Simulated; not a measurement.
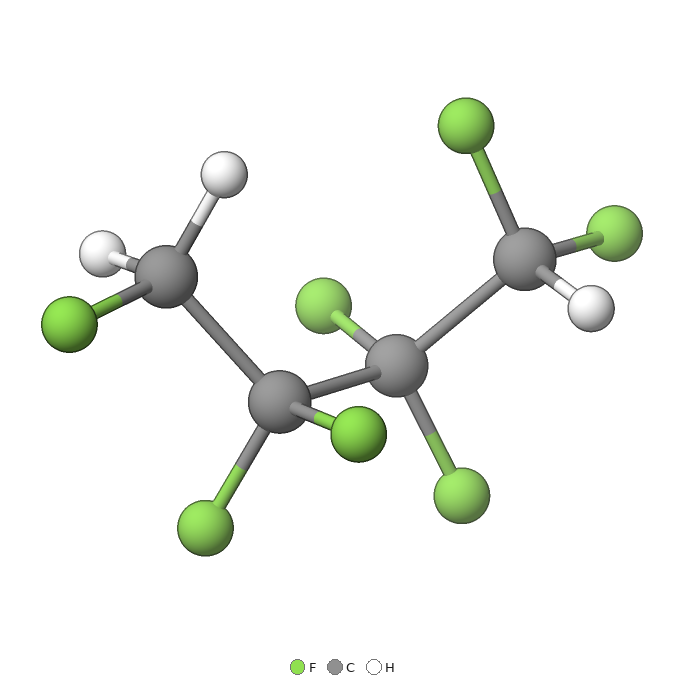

Starting geometry of the run.

Input:

```yaml
crystal:
  periodic: [false, false, false]
  atoms:
    - {symbol: F, position_ang: [-2.407701, 1.553980, -0.412947]}
    - {symbol: C, position_ang: [-1.435367, 0.636619, -0.697604]}
    - {symbol: C, position_ang: [-0.722860, 0.277519, 0.592624]}
    - {symbol: F, position_ang: [-1.616023, -0.206233, 1.473939]}
    - {symbol: F, position_ang: [-0.162742, 1.382517, 1.143667]}
    - {symbol: C, position_ang: [0.401798, -0.775682, 0.438837]}
    - {symbol: F, position_ang: [-0.050896, -1.785815, -0.327396]}
    - {symbol: F, position_ang: [0.696002, -1.261852, 1.655062]}
    - {symbol: C, position_ang: [1.711919, -0.230859, -0.149592]}
    - {symbol: F, position_ang: [1.480208, 0.277065, -1.379815]}
    - {symbol: F, position_ang: [2.579053, -1.246050, -0.270071]}
    - {symbol: H, position_ang: [-0.732009, 1.066038, -1.411675]}
    - {symbol: H, position_ang: [-1.894109, -0.261965, -1.114911]}
    - {symbol: H, position_ang: [2.139825, 0.545518, 0.488880]}
basis:
  gaussian: {orbitals: "6-31G*"}
hamiltonian: {xc: {name: PBE}, dispersion: d3bj}
md: {timestep: 1 fs, n_steps: 20, ensemble: nve, temperature: 500, initial_velocities: maxwell_boltzmann, seed: 500}
```

Command:

```sh
dft run in.yaml --threads 4 --pin off --events-out ev --progress --plain --max-ram 66560MiB --backend cpu
```

What the program printed (its end):

```
mean field -23190.39439364 eV, -852.2312749522 hartree, gradient 1.2e-5 eV, S^2 0.000000; 1 other end points of the search recorded, 0 dependent functions left out
the calculation of the forces begins
reference -23190.39441026 eV, -852.2312755633 hartree; 45, 45 occupied and 126, 126 virtual orbitals, 1676 factors
md step    20: t =    20.00 fs  T =   292.6 K  F+E_penalty+E_count = -23190.69210277 eV  E_kin = 0.453878 eV  conserved = -23190.23822437 eV  (51 SCF iters, 3 dispersion substeps)
Total energy: -23190.69211939 eV, -852.2422161720 hartree
Atom 0 at    -2.481643     1.522000    -0.435999 Å, force    -1.024020     0.649288     0.663646 eV/Å
Atom 1 at    -1.472605     0.645375    -0.660763 Å, force    -0.747378    -1.186825     0.646540 eV/Å
Atom 2 at    -0.738688     0.281412     0.626039 Å, force    -0.156117     0.364880     0.269415 eV/Å
Atom 3 at    -1.614443    -0.264373     1.548911 Å, force     0.372922     0.718688    -0.429613 eV/Å
Atom 4 at    -0.122336     1.435319     1.142646 Å, force    -0.583967    -0.628210     0.059181 eV/Å
Atom 5 at     0.391097    -0.718719     0.434182 Å, force    -0.142208    -1.246194    -0.659693 eV/Å
Atom 6 at    -0.050030    -1.788696    -0.399424 Å, force     0.277517     1.251142     0.884925 eV/Å
Atom 7 at     0.718060    -1.261734     1.665526 Å, force    -0.103406     0.542453    -0.906058 eV/Å
Atom 8 at     1.714312    -0.184311    -0.197097 Å, force     0.205580    -0.548431     1.309656 eV/Å
Atom 9 at     1.653835     0.305991    -1.461015 Å, force    -0.618429     0.158318     0.117271 eV/Å
Atom 10 at     2.452862    -1.306933    -0.193310 Å, force     1.156053    -1.079422    -0.606408 eV/Å
Atom 11 at    -0.847970     1.112087    -1.361906 Å, force     1.760328     0.545843    -1.195862 eV/Å
Atom 12 at    -1.868269    -0.280299    -1.101537 Å, force    -0.071458    -0.227607    -0.002226 eV/Å
Atom 13 at     2.237468     0.491426     0.494775 Å, force    -0.325419     0.686078    -0.150773 eV/Å
Dipole moment:     0.150984     0.134733    -0.187979 e Å
```

The run converged.

Timing: the run behind this (14 atoms in its input) needed 50 s on 4 threads of AMD EPYC 7R13. The host was shared, and the program was a development build.
